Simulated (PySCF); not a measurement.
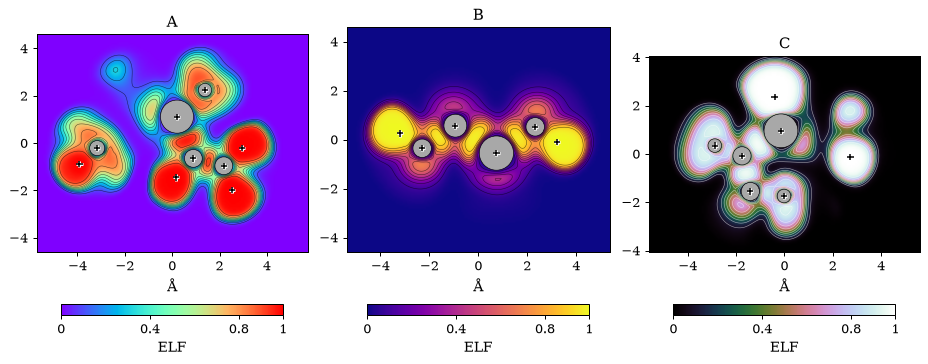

The electron localisation function of 3 systems, each on a plane through atoms (crosses mark nuclei in the plane; grey discs cover the cores).

Theory: PBE0/pcSseg-1, SCF density, gas phase, non-relativistic in PySCF.

System 1: C₆H₁₂O₂SSi, the plane of atoms O6, C7 and C8. Geometry: GFN2-xTB.

```xyz
22

C     3.5059    0.0088   -0.7348
S     2.6715   -1.0468    0.4832
C     1.3205    0.0763    0.9880
C     0.1763    0.1228   -0.0103
C    -0.5568   -1.2227   -0.0893
O    -1.7861   -1.1893    0.6196
C    -2.8651   -0.6872   -0.1280
C    -2.6958    0.7951   -0.3891
O    -3.4385    1.4405   -1.0866
Si   -1.1258    1.4286    0.5156
H     2.8172    0.2681   -1.5336
H     4.3327   -0.5683   -1.1347
H     3.8785    0.9037   -0.2435
H     1.7605    1.0623    1.1367
H     0.9752   -0.3069    1.9465
H     0.5864    0.3719   -0.9937
H     0.0387   -2.0083    0.3857
H    -0.7384   -1.5141   -1.1312
H    -3.7596   -0.8369    0.4846
H    -2.9997   -1.2364   -1.0715
H    -0.7567    2.7558    0.0272
H    -1.3514    1.4025    1.9581
```

System 2: C₄H₁₂BNSi, the plane of atoms C4, B3 and Si5. Geometry: GFN2-xTB.

```xyz
19

C     1.1280    2.1445   -1.1246
N     1.1571    1.0122   -0.8949
B     1.1610   -0.3719   -0.5304
C     2.2594   -0.5707    0.6708
Si   -0.7181   -0.7585    0.0906
C    -2.0126   -0.4511   -1.2867
C    -1.2431    0.3384    1.5704
H     1.0460    3.1724   -1.3242
H     1.4343   -0.9935   -1.5095
H     3.2692   -0.3300    0.3425
H     2.2660   -1.6047    1.0048
H     2.0418    0.0493    1.5381
H    -0.9150   -2.1608    0.5348
H    -1.8586   -1.1242   -2.1241
H    -1.9513    0.5637   -1.6712
H    -3.0252   -0.6025   -0.9263
H    -0.6007    0.1698    2.4292
H    -1.1852    1.3955    1.3229
H    -2.2627    0.1313    1.8803
```

System 3: C₄H₉NO₃Si₂, the plane of atoms Si3, C2 and H13. Geometry: GFN2-xTB.

```xyz
19

C    -2.9654    0.8182    0.4346
C    -1.6794    0.5748    0.6444
Si   -0.5844   -0.5084   -0.4576
O    -1.4230   -1.1814   -1.6871
C    -0.2232   -2.0789    0.5885
O     0.6538   -2.1285    1.4218
Si    1.4196    0.4846   -1.0722
C     2.3323    1.1097    0.5032
N     2.2887    0.3232    1.5954
O     2.9240    2.1740    0.4907
H    -3.4968    0.3805   -0.3956
H    -3.5505    1.4538    1.0812
H    -1.2037    1.0420    1.4980
H    -1.8887   -0.6695   -2.3422
H    -0.8337   -2.9835    0.4020
H     2.3293   -0.4655   -1.7346
H     1.2707    1.6334   -1.9737
H     1.8234   -0.5758    1.6058
H     2.7973    0.6066    2.4204
```

### Match each panel to its system.

Panel A is system 3, C₄H₉NO₃Si₂: the plane holds C, Si, O, N and H. C–C (1.33 Å): the ELF peaks at about 0.95 between the atoms (a multiple bond). Panel B is system 2, C₄H₁₂BNSi: the plane holds B, C, Si and H. C–B (1.64 Å): the ELF peaks at about 0.95 between the atoms; localised, covalent bonding. Panel C is system 1, C₆H₁₂O₂SSi: the plane holds O, C, Si and H. C–O (1.21 Å): the ELF peaks at about 0.85 between the atoms (a short, multiple covalent bond).

Cost: 3 timed runs behind this (PBE0/pcSseg-1 NMR shielding; inputs of 19 to 22 atoms) took 70 s to 2.4 min of wall time each, on one thread of Arm Neoverse N1. The hosts were shared with other jobs.
